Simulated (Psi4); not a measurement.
# Run report: AlH3F (charge −1), field calculation

System: AlH3F, charge −1, SMILES [H][Al-]([H])([H])[F].
Method: REMP2/6-311++G**, RHF, in an applied electric field (Psi4 1.11).

The geometry comes from this level: GFN2-xTB.

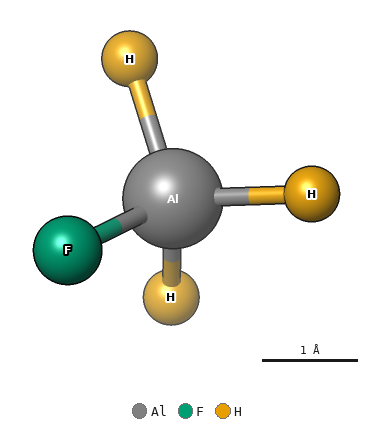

*The input geometry (ball-and-stick view, seen at a tilt). Sticks mark near contacts.*

The input (job.in):
```
memory 1.6 GB

molecule {
  -1 1
  Al
  F 1 1.695635
  H 1 1.614109 2 108.12082
  H 1 1.614615 3 110.72353 2 118.31654
  H 1 1.614044 3 110.76822 4 123.34711
  symmetry c1
  no_reorient
  no_com
}

set {
  reference      rhf
  scf_type       pk
  freeze_core    true
  cc_type        df
  perturb_h      true
  perturb_with   dipole
  perturb_dipole [0.0, 0.0, 0.002]
  e_convergence  1e-10
  soscf          true
}

energy_value, wavefunction = energy("remp2/6-311++G**", return_wfn=True)
print_variables()
```

Command:
```bash
psi4 -n 1 job.in job.out
```

What the program printed:
```
Psi4 1.11 release

   => Loading Basis Set <=

    Name: 6-311++G**
    Role: ORBITAL
    Keyword: BASIS

         ---------------------------------------------------------
                                   SCF
                              RHF Reference
                        1 Threads,   1525 MiB Core
         ---------------------------------------------------------

  ==> Geometry <==

    Molecular point group: c1
    Full point group: C1

    Geometry (in Angstrom), charge = -1, multiplicity = 1:

       Center              X                  Y                   Z               Mass
    ------------   -----------------  -----------------  -----------------  -----------------
         AL           0.000022835356    -0.000031348593    -0.626377697160    26.981538530000
         F            0.000022835356    -0.000031348593     1.069257302840    18.998403162730
         H            0.000022835356     1.534022325831    -1.128400792113     1.007825032230
         H           -1.329421065533    -0.765833475891    -1.129475713893     1.007825032230
         H            1.328356414077    -0.766758634936    -1.129167122224     1.007825032230

  Running in c1 symmetry.

  Rotational constants: A =      2.36938  B =      0.42445  C =      0.42440 [cm^-1]
  Rotational constants: A =  71032.31067  B =  12724.68475  C =  12723.29200 [MHz]
  Nuclear repulsion =   55.218752984446084

  Charge       = -1
  Multiplicity = 1
  Electrons    = 26
  Nalpha       = 13
  Nbeta        = 13

  ==> Algorithm <==

  SCF Algorithm Type is PK.
  DIIS enabled.
  MOM disabled.
  Fractional occupation disabled.
  Guess Type is SAD.
  Energy threshold   = 1.00e-10
  Density threshold  = 1.00e-08
  Integral threshold = 1.00e-12

  ==> Primary Basis <==

  Basis Set: 6-311++G**
    Blend: 6-311++G**
    Number of shells: 39
    Number of basis functions: 73
    Number of Cartesian functions: 75
    Spherical Harmonics?: true
    Max angular momentum: 2

  ==> Integral Setup <==

  Using in-core PK algorithm.
   Calculation information:
      Number of atoms:                   5
      Number of AO shells:              39
      Number of primitives:             65
      Number of atomic orbitals:        75
      Number of basis functions:        73

      Integral cutoff                 1.00e-12
      Number of threads:                 1

  Performing in-core PK
  Using 7298102 doubles for integral storage.
  We computed 292630 shell quartets total.
  Whereas there are 304590 unique shell quartets.

  ==> DiskJK: Disk-Based J/K Matrices <==

    J tasked:                  Yes
    K tasked:                  Yes
    wK tasked:                  No
    Memory [MiB]:             1144
    Schwarz Cutoff:          1E-12

  Perturbing V by 0.002000 mu(z).
  Minimum eigenvalue in the overlap matrix is 9.8374698542E-04.
  Reciprocal condition number of the overlap matrix is 1.3276543375E-04.
    Using symmetric orthogonalization.

  ==> Pre-Iterations <==

  SCF Guess: Superposition of Atomic Densities via on-the-fly atomic UHF (no occupation information).

   -------------------------
    Irrep   Nso     Nmo
   -------------------------
     A         73      73
   -------------------------
    Total      73      73
   -------------------------

  ==> Iterations <==

                        Total Energy        Delta E     RMS |[F,P]|

   @RHF iter SAD:  -342.20043731618813   -3.42200e+02   0.00000e+00
   @RHF iter   1:  -343.15735048556689   -9.56913e-01   5.77761e-03 DIIS/ADIIS
   @RHF iter   2:  -343.20109769215281   -4.37472e-02   4.07931e-03 DIIS/ADIIS
   @RHF iter   3:  -343.22395854879903   -2.28609e-02   2.72161e-04 SOSCF, nmicro=5
   @RHF iter   4:  -343.22431603224231   -3.57483e-04   1.97489e-06 SOSCF, nmicro=5
   @RHF iter   5:  -343.22431603869336   -6.45105e-09   1.29090e-08 SOSCF, nmicro=5
   @RHF iter   6:  -343.22431603869370   -3.41061e-13   1.41797e-10 SOSCF, nmicro=conv
  Energy and wave function converged.

  ==> Post-Iterations <==

    Orbital Energies [Eh]
    ---------------------

    Doubly Occupied:

       1A    -58.232641     2A    -26.025310     3A     -4.643655
       4A     -2.960735     5A     -2.959078     6A     -2.959075
       7A     -1.310687     8A     -0.454894     9A     -0.401288
      10A     -0.401284    11A     -0.313398    12A     -0.198169
      13A     -0.198041

    Virtual:

      14A      0.181553    15A      0.184367    16A      0.184377
      17A      0.210147    18A      0.240200    19A      0.240202
      20A      0.261024    21A      0.323517    22A      0.364985
      23A      0.365077    24A      0.466137    25A      0.499628
      26A      0.499689    27A      0.526987    28A      0.537648
      29A      0.537710    30A      0.556151    31A      0.639886
      32A      0.729745    33A      0.795391    34A      0.795528
      35A      0.852530    36A      0.937829    37A      0.937930
      38A      1.154344    39A      1.154428    40A      1.195326
      41A      1.199969    42A      1.200093    43A      1.348875
      44A      1.754359    45A      1.754382    46A      1.781496
      47A      1.855496    48A      1.960231    49A      1.960504
      50A      2.033139    51A      2.091313    52A      2.091554
      53A      2.325944    54A      2.515961    55A      2.543333
      56A      2.543718    57A      3.201018    58A      3.210325
      59A      3.210681    60A      4.481534    61A      4.481550
      62A      4.525718    63A      4.525739    64A      4.735752
      65A      5.126427    66A      7.196249    67A      7.196289
      68A      7.251547    69A      9.182949    70A      9.183298
      71A      9.240033    72A     69.033193    73A    123.222619

    Final Occupation by Irrep:
              A
    DOCC [    13 ]
    NA   [    13 ]
    NB   [    13 ]

  @RHF Final Energy:  -343.22431603869370

   => Energetics <=

    Nuclear Repulsion Energy =             55.2187529844460840
    One-Electron Energy =                -594.7696281037308381
    Two-Electron Energy =                 196.3265590805911529
    Total Energy =                       -343.2243160386936438

Computation Completed

Properties will be evaluated at   0.000000,   0.000000,   0.000000 [a0]

Properties computed using the SCF density matrix

 Multipole Moments:

 ------------------------------------------------------------------------------------
     Multipole            Electronic (a.u.)      Nuclear  (a.u.)        Total (a.u.)
 ------------------------------------------------------------------------------------

 L = 1.  Multiply by 2.5417464519 to convert [e a0] to [Debye]
 Dipole X            :          0.0022629           -0.0010194            0.0012436
 Dipole Y            :         -0.0028342            0.0013994           -0.0014348
 Dipole Z            :          4.2509734           -3.6030236            0.6479498
 Magnitude           :                                                    0.6479526

 ------------------------------------------------------------------------------------

	total time  =          1 seconds =       0.02 minutes
  Constructing Basis Sets for DFOCC...

   => Loading Basis Set <=

    Name: (6-311++G** AUX)
    Role: JKFIT
    Keyword: DF_BASIS_SCF

   => Loading Basis Set <=

    Name: (6-311++G** AUX)
    Role: RIFIT
    Keyword: DF_BASIS_CC

  Module DFOCC Options:
  ----------------------------------------------------------------------------
  ACTIVE                        => (empty)
  BASIS_RELATIVISTIC            => (empty)
  BENCH                         => (empty)
  CC_DIIS_MAX_VECS              => (empty)
  CC_DIIS_MIN_VECS              => (empty)
  CC_LAMBDA                     => (empty)
  CC_MAXITER                    => (empty)
  CC_TYPE                       => DF              !
  CHOLESKY                      => FALSE           !
  CHOLESKY_TOLERANCE            => (empty)
  CI_TYPE                       => (empty)
  COMPUT_S2                     => (empty)
  CUBEPROP_BASIS_FUNCTIONS      => (empty)
  CUBEPROP_FILEPATH             => (empty)
  CUBEPROP_ISOCONTOUR_THRESHOLD => (empty)
  CUBEPROP_ORBITALS             => (empty)
  CUBEPROP_TASKS                => (empty)
  CUBIC_BASIS_TOLERANCE         => (empty)
  CUBIC_BLOCK_MAX_POINTS        => (empty)
  CUBIC_GRID_OVERAGE            => (empty)
  CUBIC_GRID_SPACING            => (empty)
  CUTOFF                        => (empty)
  DDX                           => (empty)
  DEBUG                         => (empty)
  DERTYPE                       => (empty)
  DF_BASIS_CC                   => (empty)
  DIE_IF_NOT_CONVERGED          => (empty)
  DKH_ORDER                     => (empty)
  DOCC                          => (empty)
  DO_DIIS                       => (empty)
  DO_LEVEL_SHIFT                => (empty)
  DO_SCS                        => FALSE           !
  DO_SOS                        => FALSE           !
  E3_SCALE                      => (empty)
  EKT_IP                        => (empty)
  EXTERNAL_POTENTIAL_SYMMETRY   => (empty)
  E_CONVERGENCE                 => 1e-10           !
  FREEZE_CORE                   => TRUE            !
  FREEZE_CORE_POLICY            => (empty)
  FROZEN_DOCC                   => (empty)
  FROZEN_UOCC                   => (empty)
  HESS_TYPE                     => (empty)
  INTEGRAL_CUTOFF               => (empty)
  INTEGRAL_PACKAGE              => (empty)
  LEVEL_SHIFT                   => (empty)
  LINEQ_SOLVER                  => (empty)
  LITERAL_CFOUR                 => (empty)
  LS_THC_BASIS_TOLERANCE        => (empty)
  LS_THC_DF                     => (empty)
  LS_THC_PRUNING_SCHEME         => (empty)
  LS_THC_RADIAL_POINTS          => (empty)
  LS_THC_SPHERICAL_POINTS       => (empty)
  LS_THC_S_EPSILON              => (empty)
  LS_THC_WEIGHTS_TOLERANCE      => (empty)
  MAT_NUM_COLUMN_PRINT          => (empty)
  MAX_MOGRAD_CONVERGENCE        => (empty)
  MAX_RADIAL_MOMENT             => (empty)
  MBIS_D_CONVERGENCE            => (empty)
  MBIS_MAXITER                  => (empty)
  MBIS_PRUNING_SCHEME           => (empty)
  MBIS_RADIAL_POINTS            => (empty)
  MBIS_SPHERICAL_POINTS         => (empty)
  MOLDEN_WITH_VIRTUAL           => (empty)
  MOLDEN_WRITE                  => (empty)
  MO_DIIS_NUM_VECS              => (empty)
  MO_MAXITER                    => (empty)
  MO_STEP_MAX                   => (empty)
  MP2_AMP_TYPE                  => (empty)
  MP2_OS_SCALE                  => (empty)
  MP2_SOS_SCALE                 => (empty)
  MP2_SOS_SCALE2                => (empty)
  MP2_SS_SCALE                  => (empty)
  MP2_TYPE                      => (empty)
  MP_TYPE                       => (empty)
  NAT_ORBS                      => FALSE           !
  NUM_FROZEN_DOCC               => (empty)
  NUM_FROZEN_UOCC               => (empty)
  NUM_GPUS                      => (empty)
  OCC_ORBS_PRINT                => (empty)
  OEPROP                        => (empty)
  OO_SCALE                      => (empty)
  OPT_METHOD                    => (empty)
  ORBITAL_OPTIMIZER_PACKAGE     => (empty)
  ORB_OPT                       => FALSE           !
  ORB_RESP_SOLVER               => (empty)
  ORTH_TYPE                     => (empty)
  PARENT_SYMMETRY               => (empty)
  PCG_BETA_TYPE                 => (empty)
  PCG_CONVERGENCE               => (empty)
  PCG_MAXITER                   => (empty)
  PCM                           => (empty)
  PE                            => (empty)
  PPL_TYPE                      => (empty)
  PRINT                         => (empty)
  PRINT_NOONS                   => (empty)
  PROPERTIES                    => (empty)
  PROPERTIES_ORIGIN             => (empty)
  PUREAM                        => (empty)
  QCHF                          => (empty)
  QC_MODULE                     => (empty)
  RAS1                          => (empty)
  RAS2                          => (empty)
  RAS3                          => (empty)
  RAS4                          => (empty)
  READ_SCF_3INDEX               => (empty)
  REGULARIZATION                => (empty)
  REG_PARAM                     => (empty)
  RELATIVISTIC                  => (empty)
  REMP_A                        => (empty)
  RESTRICTED_DOCC               => (empty)
  RESTRICTED_UOCC               => (empty)
  RMS_MOGRAD_CONVERGENCE        => (empty)
  R_CONVERGENCE                 => (empty)
  SCF_TYPE                      => PK              !
  SCREENING                     => (empty)
  SCS_TYPE                      => (empty)
  SOCC                          => (empty)
  SOS_TYPE                      => (empty)
  TRIPLES_IABC_TYPE             => (empty)
  WFN                           => (empty)
  WFN_TYPE                      => DF-OREMP        !
  WRITER_FILE_LABEL             => (empty)
  ZORA_BASIS_TOLERANCE          => (empty)
  ZORA_NR_DEBUG                 => (empty)
  ZORA_PRUNING_SCHEME           => (empty)
  ZORA_RADIAL_POINTS            => (empty)
  ZORA_SPHERICAL_POINTS         => (empty)

	For this residual convergence, default PCG convergence is:     1.00e-07
	For this energy convergence, default residual convergence is:     3.98e-08

 ==============================================================================
 ==============================================================================
 ==============================================================================

                       DF-REMP

 ==============================================================================
 ==============================================================================
 ==============================================================================

	MO spaces...

	 FC   OCC   VIR   FV
	----------------------
	  6    7    60    0

	Number of basis functions in the DF-CC basis: 391

	Total memory requirement for DF+CC int:     17.52 MB

	Computing DF-MP2 energy ...
	=======================================================================
	Nuclear Repulsion Energy (a.u.)    :    55.21875298444608
	DF-HF Energy (a.u.)                :  -343.22431603869370
	REF Energy (a.u.)                  :  -343.22431603869370
	DF-MP2 Correlation Energy (a.u.)   :    -0.30718417962013
	DF-MP2 Total Energy (a.u.)         :  -343.53150021831385
	=======================================================================
	Using A=     0.15 as REMP mixing parameter

 ==============================================================================
 ================ Performing DF-REMP iterations... =============================
 ==============================================================================

  Iter       E_corr                  DE                 T2 RMS
  ----   ----------------      ----------------       ----------
   1      -0.3164237383         -0.0092395586         1.04e-04
   2      -0.3239411989         -0.0075174606         2.98e-05
   3      -0.3240243036         -0.0000831047         4.72e-06
   4      -0.3240218908          0.0000024127         9.67e-07
   5      -0.3240288061         -0.0000069152         2.31e-07
   6      -0.3240305328         -0.0000017267         5.59e-08
   7      -0.3240303267          0.0000002061         1.53e-08
   8      -0.3240305969         -0.0000002702         5.05e-09
   9      -0.3240305768          0.0000000202         1.20e-09
  10      -0.3240305812         -0.0000000044         3.42e-10
  11      -0.3240305819         -0.0000000007         9.27e-11
  12      -0.3240305822         -0.0000000003         2.83e-11
  13      -0.3240305823         -0.0000000002         8.85e-12
  14      -0.3240305824         -0.0000000000         2.29e-12

 ==============================================================================
 ===================== DF-REMP ITERATIONS ARE CONVERGED =======================
 ==============================================================================

	=======================================================================
	================ REMP FINAL RESULTS ===================================
	=======================================================================
	Nuclear Repulsion Energy (a.u.)    :    55.21875298444608
	SCF Energy (a.u.)                  :  -343.22431603869370
	REF Energy (a.u.)                  :  -343.22431603869370
	DF-REMP Correlation Energy (a.u.)  :    -0.32403058239193
	DF-REMP Total Energy (a.u.)        :  -343.54834662108561
	=======================================================================

	total time  =          3 seconds =       0.05 minutes

  Variable Map:
  ----------------------------------------------------------------------------
  "CURRENT CORRELATION ENERGY"    =>      -0.324030582392
  "CURRENT ENERGY"                =>    -343.548346621086
  "CURRENT REFERENCE ENERGY"      =>    -343.224316038694
  "DD SOLVATION ENERGY"           =>       0.000000000000
  "HF KINETIC ENERGY"             =>     343.225273116311
  "HF POTENTIAL ENERGY"           =>    -686.449589155005
  "HF TOTAL ENERGY"               =>    -343.224316038694
  "HF VIRIAL RATIO"               =>       1.999997211518
  "MP2 CORRELATION ENERGY"        =>      -0.307184179620
  "MP2 DOUBLES ENERGY"            =>      -0.307184179620
  "MP2 SINGLES ENERGY"            =>       0.000000000000
  "MP2 TOTAL ENERGY"              =>    -343.531500218314
  "NUCLEAR REPULSION ENERGY"      =>      55.218752984446
  "ONE-ELECTRON ENERGY"           =>    -594.769628103731
  "PCM POLARIZATION ENERGY"       =>       0.000000000000
  "PE ENERGY"                     =>       0.000000000000
  "REMP2 CORRELATION ENERGY"      =>      -0.324030582392
  "REMP2 DOUBLES ENERGY"          =>      -0.324030582392
  "REMP2 SINGLES ENERGY"          =>       0.000000000000
  "REMP2 TOTAL ENERGY"            =>    -343.548346621086
  "SCF ITERATION ENERGY"          =>    -343.224316038694
  "SCF ITERATIONS"                =>       6.000000000000
  "SCF TOTAL ENERGY"              =>    -343.224316038694
  "SCS(N)-MP2 CORRELATION ENERGY" =>     343.224316038694
  "SCS(N)-MP2 TOTAL ENERGY"       =>       0.000000000000
  "SCS-MP2 CORRELATION ENERGY"    =>     343.224316038694
  "SCS-MP2 TOTAL ENERGY"          =>       0.000000000000
  "SOS-MP2 CORRELATION ENERGY"    =>     343.224316038694
  "SOS-MP2 TOTAL ENERGY"          =>       0.000000000000
  "TWO-ELECTRON ENERGY"           =>     196.326559080591

  Array Variable Map:
  ----------------------------------------------------------------------------
  "CURRENT DIPOLE"                =>       0.001243552886 ... 0.647949814289 1 by 3
  "SCF DIPOLE"                    =>       0.001243552886 ... 0.647949814289 1 by 3
  "SCF TOTAL ENERGIES"            =>    -342.200437316188 ... -343.224316038694 1 by 7

    Psi4 run time: 0:00:03.91
```

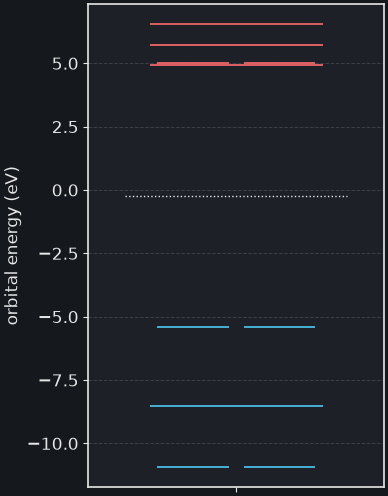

*Orbital energies near the frontier (SCF reference); the dotted line parts filled from empty levels, and levels within 0.02 eV of each other stand side by side.*

Highest filled −5.39 eV, lowest empty 4.94 eV, 10.33 eV apart.

Key numbers:

```json
{"quantity": "outcome", "value": "converged"}
{"quantity": "total energy", "value": "−343.548347 hartree"}
{"quantity": "SCF energy", "value": "−343.224316 hartree"}
{"quantity": "MP2 energy", "value": "−343.531500 hartree"}
{"quantity": "correlation energy", "value": "−0.324031 hartree"}
{"quantity": "basis functions", "value": "73"}
{"quantity": "HOMO of the SCF reference", "value": "−5.39 eV"}
{"quantity": "LUMO of the SCF reference", "value": "4.94 eV"}
{"quantity": "hardware", "value": "1 thread of Intel Xeon (Granite Rapids), 16 GiB of memory available, shared host"}
{"quantity": "wall time", "value": "4.8 s"}
{"quantity": "peak memory", "value": "0.25 GiB"}
```

Remarks:

Settings chosen away from the usual ones: e_convergence set to 1e-10; soscf set to true.
